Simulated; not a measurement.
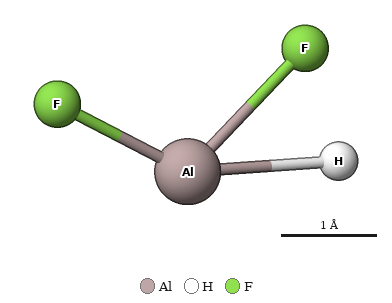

The input geometry (ball-and-stick view, seen at a tilt). Sticks mark near contacts. Bond lengths as drawn: Al–F 1.67 to 1.87 Å and Al–H 1.75 Å.

## Molecular dynamics, with input and output: AlHF2 (part 1 of 3)

System: AlHF2.
Method: RKS PBE/6-31G*.

It belongs to a series of runs on one base structure; here: dynamics from the highest image of the converged band.

Input file:
```yaml
crystal:
  periodic: [false, false, false]
  atoms:
    - { symbol: Al, position_ang: [-0.254959, -2.0e-06, 0.419254] }
    - { symbol: H, position_ang: [1.231841, 1.0e-06, 1.338806] }
    - { symbol: F, position_ang: [1.597955, -1.0e-06, 0.143284] }
    - { symbol: F, position_ang: [-1.075238, 1.0e-06, -1.035444] }
basis:
  gaussian: { orbitals: "6-31G*" }
hamiltonian:
  xc: pbe
md:
  timestep: 0.5
  n_steps: 200
  ensemble: nve
  temperature: 100.0
  initial_velocities: maxwell_boltzmann
  seed: 8865
```

Launch command:
```bash
dft run input.yaml --threads 1 --pin off --max-ram 2048MiB --backend cpu --events-out ev --progress --plain --runs-dir out
```

Output:
```
Engine: dft, aarch64-unknown-linux-gnu
Functional definition: PBE
  parameter kappa = 0.804
  parameter beta = 0.06672455060314922
  exchange = pbe_x(kappa = kappa, mu = beta*pi^2/3)
  correlation = pbe_c(beta = beta)
504 factors; their error is unknown
mean field evaluation 1: about -12034.8284 eV, gradient 4.6e1 eV
mean field evaluation 2: about -12007.3285 eV, gradient 1.3e2 eV
mean field evaluation 4: about -12038.1624 eV, gradient 4.7e0 eV
mean field evaluation 8: about -12038.2153 eV, gradient 1.5e-1 eV
mean field evaluation 16: about -12038.1949 eV, gradient 5.7e-5 eV
mean field -12038.19489654 eV, -442.3955026665 hartree, gradient 5.7e-5 eV, S^2 0.000000; 0 other end points of the search recorded, 0 dependent functions left out
the calculation of the forces begins
reference -12038.19493564 eV, -442.3955041030 hartree; 16, 16 occupied and 35, 35 virtual orbitals, 504 factors
md step     0: t =     0.00 fs  T =   100.0 K  F+E_penalty+E_count = -12038.19489654 eV  E_kin = 0.025852 eV  conserved = -12038.16904455 eV  (26 SCF iters)
these checks for a lower state are left out or cut short: starts, cluster_reference, orbital_swaps, neighbouring_geometries, increment
504 factors; their error is unknown
mean field -12038.19468326 eV, -442.3954948285 hartree, gradient 1.5e-5 eV, S^2 0.000000; 0 other end points of the search recorded, 0 dependent functions left out
the calculation of the forces begins
reference -12038.19472237 eV, -442.3954962658 hartree; 16, 16 occupied and 35, 35 virtual orbitals, 504 factors
md step     1: t =     0.50 fs  T =    99.2 K  F+E_penalty+E_count = -12038.19468326 eV  E_kin = 0.025640 eV  conserved = -12038.16904292 eV  (28 SCF iters)
[... from here on the SCF iterations and repeated set-up lines of each step are left out, up to the last step ...]
md step     2: t =     1.00 fs  T =    97.1 K  F+E_penalty+E_count = -12038.19413638 eV  E_kin = 0.025097 eV  conserved = -12038.16903958 eV  (28 SCF iters)
md step     3: t =     1.50 fs  T =    93.9 K  F+E_penalty+E_count = -12038.19330753 eV  E_kin = 0.024273 eV  conserved = -12038.16903470 eV  (28 SCF iters)
md step     4: t =     2.00 fs  T =    89.9 K  F+E_penalty+E_count = -12038.19227140 eV  E_kin = 0.023242 eV  conserved = -12038.16902894 eV  (28 SCF iters)
md step     5: t =     2.50 fs  T =    85.5 K  F+E_penalty+E_count = -12038.19111873 eV  E_kin = 0.022096 eV  conserved = -12038.16902260 eV  (28 SCF iters)
md step     6: t =     3.00 fs  T =    81.0 K  F+E_penalty+E_count = -12038.18995005 eV  E_kin = 0.020934 eV  conserved = -12038.16901614 eV  (28 SCF iters)
md step     7: t =     3.50 fs  T =    76.8 K  F+E_penalty+E_count = -12038.18886852 eV  E_kin = 0.019859 eV  conserved = -12038.16900990 eV  (28 SCF iters)
md step     8: t =     4.00 fs  T =    73.4 K  F+E_penalty+E_count = -12038.18797368 eV  E_kin = 0.018969 eV  conserved = -12038.16900423 eV  (28 SCF iters)
md step     9: t =     4.50 fs  T =    71.0 K  F+E_penalty+E_count = -12038.18735600 eV  E_kin = 0.018357 eV  conserved = -12038.16899939 eV  (22 SCF iters)
md step    10: t =     5.00 fs  T =    70.0 K  F+E_penalty+E_count = -12038.18709273 eV  E_kin = 0.018097 eV  conserved = -12038.16899555 eV  (22 SCF iters)
md step    11: t =     5.50 fs  T =    70.6 K  F+E_penalty+E_count = -12038.18724528 eV  E_kin = 0.018253 eV  conserved = -12038.16899276 eV  (22 SCF iters)
md step    12: t =     6.00 fs  T =    73.0 K  F+E_penalty+E_count = -12038.18785842 eV  E_kin = 0.018867 eV  conserved = -12038.16899094 eV  (28 SCF iters)
md step    13: t =     6.50 fs  T =    77.3 K  F+E_penalty+E_count = -12038.18896125 eV  E_kin = 0.019971 eV  conserved = -12038.16898992 eV  (28 SCF iters)
md step    14: t =     7.00 fs  T =    83.5 K  F+E_penalty+E_count = -12038.19057008 eV  E_kin = 0.021581 eV  conserved = -12038.16898941 eV  (28 SCF iters)
md step    15: t =     7.50 fs  T =    91.7 K  F+E_penalty+E_count = -12038.19269328 eV  E_kin = 0.023704 eV  conserved = -12038.16898900 eV  (28 SCF iters)
md step    16: t =     8.00 fs  T =   101.9 K  F+E_penalty+E_count = -12038.19533784 eV  E_kin = 0.026350 eV  conserved = -12038.16898818 eV  (28 SCF iters)
md step    17: t =     8.50 fs  T =   114.2 K  F+E_penalty+E_count = -12038.19851763 eV  E_kin = 0.029531 eV  conserved = -12038.16898634 eV  (28 SCF iters)
md step    18: t =     9.00 fs  T =   128.7 K  F+E_penalty+E_count = -12038.20226310 eV  E_kin = 0.033280 eV  conserved = -12038.16898281 eV  (28 SCF iters)
md step    19: t =     9.50 fs  T =   145.7 K  F+E_penalty+E_count = -12038.20663202 eV  E_kin = 0.037655 eV  conserved = -12038.16897690 eV  (26 SCF iters)
md step    20: t =    10.00 fs  T =   165.4 K  F+E_penalty+E_count = -12038.21172075 eV  E_kin = 0.042753 eV  conserved = -12038.16896789 eV  (28 SCF iters)
md step    21: t =    10.50 fs  T =   188.5 K  F+E_penalty+E_count = -12038.21767561 eV  E_kin = 0.048720 eV  conserved = -12038.16895512 eV  (28 SCF iters)
md step    22: t =    11.00 fs  T =   215.7 K  F+E_penalty+E_count = -12038.22470370 eV  E_kin = 0.055765 eV  conserved = -12038.16893822 eV  (28 SCF iters)
md step    23: t =    11.50 fs  T =   248.2 K  F+E_penalty+E_count = -12038.23308153 eV  E_kin = 0.064165 eV  conserved = -12038.16891636 eV  (28 SCF iters)
md step    24: t =    12.00 fs  T =   287.3 K  F+E_penalty+E_count = -12038.24316322 eV  E_kin = 0.074274 eV  conserved = -12038.16888952 eV  (28 SCF iters)
md step    25: t =    12.50 fs  T =   334.7 K  F+E_penalty+E_count = -12038.25538382 eV  E_kin = 0.086526 eV  conserved = -12038.16885767 eV  (28 SCF iters)
md step    26: t =    13.00 fs  T =   392.4 K  F+E_penalty+E_count = -12038.27026004 eV  E_kin = 0.101439 eV  conserved = -12038.16882114 eV  (28 SCF iters)
md step    27: t =    13.50 fs  T =   462.7 K  F+E_penalty+E_count = -12038.28838642 eV  E_kin = 0.119606 eV  conserved = -12038.16878057 eV  (28 SCF iters)
md step    28: t =    14.00 fs  T =   548.1 K  F+E_penalty+E_count = -12038.31042689 eV  E_kin = 0.141690 eV  conserved = -12038.16873704 eV  (28 SCF iters)
md step    29: t =    14.50 fs  T =   651.4 K  F+E_penalty+E_count = -12038.33710103 eV  E_kin = 0.168409 eV  conserved = -12038.16869169 eV  (27 SCF iters)
md step    30: t =    15.00 fs  T =   775.6 K  F+E_penalty+E_count = -12038.36916670 eV  E_kin = 0.200520 eV  conserved = -12038.16864635 eV  (27 SCF iters)
md step    31: t =    15.50 fs  T =   923.7 K  F+E_penalty+E_count = -12038.40739688 eV  E_kin = 0.238794 eV  conserved = -12038.16860287 eV  (27 SCF iters)
md step    32: t =    16.00 fs  T =  1098.5 K  F+E_penalty+E_count = -12038.45255411 eV  E_kin = 0.283991 eV  conserved = -12038.16856353 eV  (27 SCF iters)
md step    33: t =    16.50 fs  T =  1302.9 K  F+E_penalty+E_count = -12038.50536080 eV  E_kin = 0.336830 eV  conserved = -12038.16853076 eV  (27 SCF iters)
md step    34: t =    17.00 fs  T =  1539.4 K  F+E_penalty+E_count = -12038.56646671 eV  E_kin = 0.397959 eV  conserved = -12038.16850750 eV  (27 SCF iters)
md step    35: t =    17.50 fs  T =  1810.0 K  F+E_penalty+E_count = -12038.63641200 eV  E_kin = 0.467915 eV  conserved = -12038.16849686 eV  (27 SCF iters)
md step    36: t =    18.00 fs  T =  2116.2 K  F+E_penalty+E_count = -12038.71558616 eV  E_kin = 0.547083 eV  conserved = -12038.16850279 eV  (27 SCF iters)
md step    37: t =    18.50 fs  T =  2458.8 K  F+E_penalty+E_count = -12038.80417780 eV  E_kin = 0.635648 eV  conserved = -12038.16852984 eV  (27 SCF iters)
md step    38: t =    19.00 fs  T =  2837.4 K  F+E_penalty+E_count = -12038.90211511 eV  E_kin = 0.733532 eV  conserved = -12038.16858307 eV  (26 SCF iters)
md step    39: t =    19.50 fs  T =  3250.6 K  F+E_penalty+E_count = -12039.00900024 eV  E_kin = 0.840333 eV  conserved = -12038.16866734 eV  (26 SCF iters)
md step    40: t =    20.00 fs  T =  3695.1 K  F+E_penalty+E_count = -12039.12404239 eV  E_kin = 0.955254 eV  conserved = -12038.16878795 eV  (26 SCF iters)
md step    41: t =    20.50 fs  T =  4166.2 K  F+E_penalty+E_count = -12039.24599188 eV  E_kin = 1.077045 eV  conserved = -12038.16894719 eV  (26 SCF iters)
md step    42: t =    21.00 fs  T =  4657.1 K  F+E_penalty+E_count = -12039.37310621 eV  E_kin = 1.203963 eV  conserved = -12038.16914344 eV  (26 SCF iters)
md step    43: t =    21.50 fs  T =  5159.3 K  F+E_penalty+E_count = -12039.50316553 eV  E_kin = 1.333795 eV  conserved = -12038.16937092 eV  (27 SCF iters)
md step    44: t =    22.00 fs  T =  5662.7 K  F+E_penalty+E_count = -12039.63354617 eV  E_kin = 1.463927 eV  conserved = -12038.16961887 eV  (27 SCF iters)
md step    45: t =    22.50 fs  T =  6156.1 K  F+E_penalty+E_count = -12039.76135697 eV  E_kin = 1.591484 eV  conserved = -12038.16987303 eV  (27 SCF iters)
md step    46: t =    23.00 fs  T =  6628.1 K  F+E_penalty+E_count = -12039.88361702 eV  E_kin = 1.713497 eV  conserved = -12038.17011966 eV  (26 SCF iters)
md step    47: t =    23.50 fs  T =  7067.5 K  F+E_penalty+E_count = -12039.99744154 eV  E_kin = 1.827097 eV  conserved = -12038.17034482 eV  (26 SCF iters)
md step    48: t =    24.00 fs  T =  7464.3 K  F+E_penalty+E_count = -12040.10022105 eV  E_kin = 1.929682 eV  conserved = -12038.17053896 eV  (26 SCF iters)
md step    49: t =    24.50 fs  T =  7810.1 K  F+E_penalty+E_count = -12040.18975388 eV  E_kin = 2.019058 eV  conserved = -12038.17069595 eV  (26 SCF iters)
md step    50: t =    25.00 fs  T =  8098.1 K  F+E_penalty+E_count = -12040.26432947 eV  E_kin = 2.093517 eV  conserved = -12038.17081268 eV  (26 SCF iters)
md step    51: t =    25.50 fs  T =  8323.9 K  F+E_penalty+E_count = -12040.32277097 eV  E_kin = 2.151882 eV  conserved = -12038.17088858 eV  (26 SCF iters)
md step    52: t =    26.00 fs  T =  8484.9 K  F+E_penalty+E_count = -12040.36444239 eV  E_kin = 2.193516 eV  conserved = -12038.17092604 eV  (25 SCF iters)
md step    53: t =    26.50 fs  T =  8580.7 K  F+E_penalty+E_count = -12040.38922008 eV  E_kin = 2.218292 eV  conserved = -12038.17092771 eV  (25 SCF iters)
md step    54: t =    27.00 fs  T =  8612.7 K  F+E_penalty+E_count = -12040.39745005 eV  E_kin = 2.226551 eV  conserved = -12038.17089860 eV  (25 SCF iters)
md step    55: t =    27.50 fs  T =  8583.7 K  F+E_penalty+E_count = -12040.38989079 eV  E_kin = 2.219048 eV  conserved = -12038.17084237 eV  (25 SCF iters)
md step    56: t =    28.00 fs  T =  8498.0 K  F+E_penalty+E_count = -12040.36766163 eV  E_kin = 2.196899 eV  conserved = -12038.17076256 eV  (25 SCF iters)
md step    57: t =    28.50 fs  T =  8361.2 K  F+E_penalty+E_count = -12040.33219509 eV  E_kin = 2.161533 eV  conserved = -12038.17066247 eV  (25 SCF iters)
md step    58: t =    29.00 fs  T =  8179.8 K  F+E_penalty+E_count = -12040.28519449 eV  E_kin = 2.114650 eV  conserved = -12038.17054468 eV  (25 SCF iters)
md step    59: t =    29.50 fs  T =  7961.4 K  F+E_penalty+E_count = -12040.22859819 eV  E_kin = 2.058186 eV  conserved = -12038.17041228 eV  (23 SCF iters)
md step    60: t =    30.00 fs  T =  7714.2 K  F+E_penalty+E_count = -12040.16454154 eV  E_kin = 1.994273 eV  conserved = -12038.17026814 eV  (26 SCF iters)
md step    61: t =    30.50 fs  T =  7447.0 K  F+E_penalty+E_count = -12040.09531566 eV  E_kin = 1.925200 eV  conserved = -12038.17011581 eV  (25 SCF iters)
md step    62: t =    31.00 fs  T =  7169.1 K  F+E_penalty+E_count = -12040.02331643 eV  E_kin = 1.853357 eV  conserved = -12038.16995982 eV  (25 SCF iters)
md step    63: t =    31.50 fs  T =  6889.9 K  F+E_penalty+E_count = -12039.95097889 eV  E_kin = 1.781174 eV  conserved = -12038.16980485 eV  (25 SCF iters)
md step    64: t =    32.00 fs  T =  6618.6 K  F+E_penalty+E_count = -12039.88069831 eV  E_kin = 1.711041 eV  conserved = -12038.16965757 eV  (25 SCF iters)
md step    65: t =    32.50 fs  T =  6363.9 K  F+E_penalty+E_count = -12039.81473021 eV  E_kin = 1.645205 eV  conserved = -12038.16952546 eV  (25 SCF iters)
md step    66: t =    33.00 fs  T =  6133.6 K  F+E_penalty+E_count = -12039.75507607 eV  E_kin = 1.585660 eV  conserved = -12038.16941645 eV  (25 SCF iters)
md step    67: t =    33.50 fs  T =  5933.9 K  F+E_penalty+E_count = -12039.70336140 eV  E_kin = 1.534023 eV  conserved = -12038.16933844 eV  (25 SCF iters)
md step    68: t =    34.00 fs  T =  5769.1 K  F+E_penalty+E_count = -12039.66071575 eV  E_kin = 1.491417 eV  conserved = -12038.16929833 eV  (25 SCF iters)
md step    69: t =    34.50 fs  T =  5641.2 K  F+E_penalty+E_count = -12039.62766661 eV  E_kin = 1.458365 eV  conserved = -12038.16930181 eV  (25 SCF iters)
md step    70: t =    35.00 fs  T =  5549.7 K  F+E_penalty+E_count = -12039.60405539 eV  E_kin = 1.434704 eV  conserved = -12038.16935183 eV  (25 SCF iters)
md step    71: t =    35.50 fs  T =  5491.0 K  F+E_penalty+E_count = -12039.58899030 eV  E_kin = 1.419541 eV  conserved = -12038.16944934 eV  (26 SCF iters)
md step    72: t =    36.00 fs  T =  5458.9 K  F+E_penalty+E_count = -12039.58083707 eV  E_kin = 1.411245 eV  conserved = -12038.16959199 eV  (26 SCF iters)
md step    73: t =    36.50 fs  T =  5444.4 K  F+E_penalty+E_count = -12039.57725311 eV  E_kin = 1.407478 eV  conserved = -12038.16977545 eV  (26 SCF iters)
md step    74: t =    37.00 fs  T =  5435.8 K  F+E_penalty+E_count = -12039.57525855 eV  E_kin = 1.405265 eV  conserved = -12038.16999343 eV  (25 SCF iters)
md step    75: t =    37.50 fs  T =  5419.7 K  F+E_penalty+E_count = -12039.57134356 eV  E_kin = 1.401107 eV  conserved = -12038.17023612 eV  (25 SCF iters)
md step    76: t =    38.00 fs  T =  5381.1 K  F+E_penalty+E_count = -12039.56162439 eV  E_kin = 1.391132 eV  conserved = -12038.17049200 eV  (26 SCF iters)
md step    77: t =    38.50 fs  T =  5304.4 K  F+E_penalty+E_count = -12039.54204362 eV  E_kin = 1.371300 eV  conserved = -12038.17074321 eV  (26 SCF iters)
md step    78: t =    39.00 fs  T =  5174.4 K  F+E_penalty+E_count = -12039.50865010 eV  E_kin = 1.337682 eV  conserved = -12038.17096837 eV  (25 SCF iters)
md step    79: t =    39.50 fs  T =  4977.7 K  F+E_penalty+E_count = -12039.45796465 eV  E_kin = 1.286828 eV  conserved = -12038.17113702 eV  (26 SCF iters)
md step    80: t =    40.00 fs  T =  4704.7 K  F+E_penalty+E_count = -12039.38747193 eV  E_kin = 1.216263 eV  conserved = -12038.17120860 eV  (25 SCF iters)
md step    81: t =    40.50 fs  T =  4352.1 K  F+E_penalty+E_count = -12039.29624751 eV  E_kin = 1.125109 eV  conserved = -12038.17113861 eV  (27 SCF iters)
md step    82: t =    41.00 fs  T =  3925.3 K  F+E_penalty+E_count = -12039.18564400 eV  E_kin = 1.014758 eV  conserved = -12038.17088582 eV  (27 SCF iters)
md step    83: t =    41.50 fs  T =  3440.6 K  F+E_penalty+E_count = -12039.05989112 eV  E_kin = 0.889460 eV  conserved = -12038.17043121 eV  (27 SCF iters)
md step    84: t =    42.00 fs  T =  2926.4 K  F+E_penalty+E_count = -12038.92634247 eV  E_kin = 0.756544 eV  conserved = -12038.16979806 eV  (26 SCF iters)
md step    85: t =    42.50 fs  T =  2421.5 K  F+E_penalty+E_count = -12038.79506442 eV  E_kin = 0.625998 eV  conserved = -12038.16906638 eV  (28 SCF iters)
md step    86: t =    43.00 fs  T =  1969.7 K  F+E_penalty+E_count = -12038.67756997 eV  E_kin = 0.509204 eV  conserved = -12038.16836570 eV  (27 SCF iters)
md step    87: t =    43.50 fs  T =  1612.9 K  F+E_penalty+E_count = -12038.58480820 eV  E_kin = 0.416964 eV  conserved = -12038.16784425 eV  (28 SCF iters)
md step    88: t =    44.00 fs  T =  1382.0 K  F+E_penalty+E_count = -12038.52490115 eV  E_kin = 0.357286 eV  conserved = -12038.16761522 eV  (28 SCF iters)
md step    89: t =    44.50 fs  T =  1290.8 K  F+E_penalty+E_count = -12038.50140530 eV  E_kin = 0.333692 eV  conserved = -12038.16771371 eV  (28 SCF iters)
md step    90: t =    45.00 fs  T =  1333.2 K  F+E_penalty+E_count = -12038.51275358 eV  E_kin = 0.344669 eV  conserved = -12038.16808461 eV  (27 SCF iters)
md step    91: t =    45.50 fs  T =  1487.1 K  F+E_penalty+E_count = -12038.55305795 eV  E_kin = 0.384448 eV  conserved = -12038.16861004 eV  (28 SCF iters)
md step    92: t =    46.00 fs  T =  1720.3 K  F+E_penalty+E_count = -12038.61387825 eV  E_kin = 0.444720 eV  conserved = -12038.16915814 eV  (28 SCF iters)
```

Time and hardware: the PBE/6-31G* dynamics run behind this (4 atoms in its input) took 3.1 min on one thread of Arm Neoverse V1, with a peak memory of 0.089 GiB. The host was shared with other jobs. The program was a development build.
